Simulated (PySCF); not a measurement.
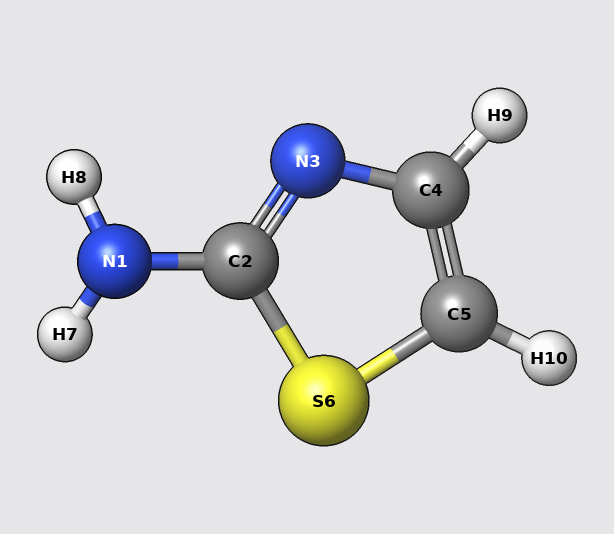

Numbered structure. The geometry was computed by an optimisation with PBE0-D3(BJ)/def2-SVP. No frequency run is at hand to confirm it as a minimum.

**Describe the coordination of atom 2.**

C2 has 3 neighbours (N1 at 1.37, N3 at 1.30, S6 at 1.75 Å); the arrangement is trigonal planar.

**How are the neighbours of atom 4 arranged?**

C4 has 3 neighbours (N3 at 1.37, C5 at 1.36, H9 at 1.09 Å); the arrangement is trigonal planar.

**Describe the coordination of atom 6.**

S6 has 2 neighbours (C2 at 1.75, C5 at 1.73 Å); the arrangement is bent.

**How are the neighbours of atom 3 arranged?**

N3 has 2 neighbours (C2 at 1.30, C4 at 1.37 Å); the arrangement is bent.

**What is the dihedral angle N1–C2–S6–C5?**

177° in size, that is anti.

Timing: the PBE0-D3(BJ)/def2-SVP geometry optimisation behind this (10 atoms in its input) took 92 s of wall time on one thread of Arm Neoverse V1, with a peak memory of 0.44 GiB. The host was shared, so the time is rough.
